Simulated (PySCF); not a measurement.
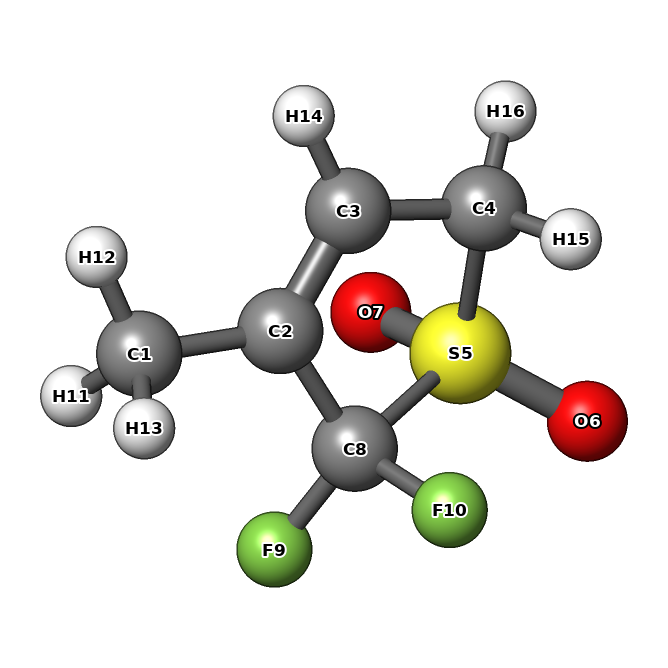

The thickness of each stick grows with its Mayer bond order. The geometry was computed by an optimisation with GFN2-xTB. No frequency run is at hand to confirm it as a minimum. Method: PBE0/pcSseg-1 (PySCF 2.14.0).

List the Mayer bond orders of C1–C2, C2–C3, C2–C8, C3–C4, C4–S5, S5–O6, S5–O7, S5–C8, C8–F9, C8–F10 (bonds between heavy atoms, one of each equivalent set).

```
  bond  Mayer order  length (Å)
 C1–C2         1.07       1.490
 C2–C3         1.79       1.335
 C2–C8         0.92       1.486
 C3–C4         1.03       1.478
 C4–S5         0.82       1.841
 S5–O6         1.76       1.427
 S5–O7         1.75       1.429
 S5–C8         0.76       1.895
 C8–F9         0.98       1.341
C8–F10         0.93       1.357
```

Run time: the PBE0/pcSseg-1 NMR shielding run behind this (16 atoms in its input) needed 66 s of wall time on one thread of Arm Neoverse N1, with a peak memory of 0.86 GiB. The host was shared, so the time is rough.
